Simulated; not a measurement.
# Mo/MgO/NbN, plane by plane

A film of MgO between Mo and NbN, with empty space beyond the electrodes. The atoms were relaxed with PBE.

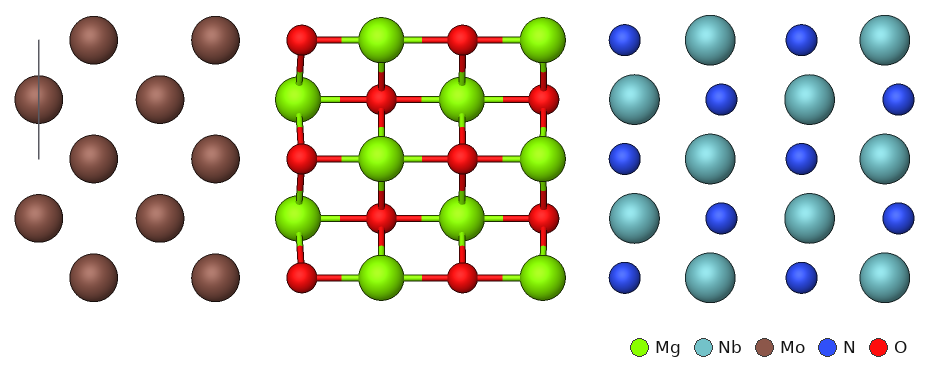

MgO has the rock-salt structure here. Left to right the picture shows four planes of Mo, four planes that hold Mg and O, and four planes of NbN. From its first to its last plane the MgO film measures 6.30 Å. Next to it the electrodes' nearest planes stand 2.19 Å away on the left and 2.24 Å on the right. To share one net in the plane, the materials are stretched (+) or compressed (−) along the interface: Mo by −2.3 %, MgO by +2.4 % and NbN by −1.5 %.

| plane | atoms | distance to the next (Å) |
| --- | --- | --- |
| 1 | 1 Mo | 1.42 |
| 2 | 1 Mo | 1.72 |
| 3 | 1 Mo | 1.44 |
| 4 | 1 Mo | 2.19 |
| 5 | 1 O and 1 Mg | 2.11 |
| 6 | 1 O and 1 Mg | 2.10 |
| 7 | 1 O and 1 Mg | 2.10 |
| 8 | 1 O and 1 Mg | 2.24 |
| 9 | 1 N and 1 Nb | 2.23 |
| 10 | 1 N and 1 Nb | 2.33 |
| 11 | 1 N and 1 Nb | 2.23 |
| 12 | 1 N and 1 Nb |  |

Run time: 2 min on 4 threads of Arm Neoverse V1, shared host (relaxation of atoms, PBE, MgNbMoNO, 20 atoms, k-mesh 8×8×1, cutoff 420 eV).
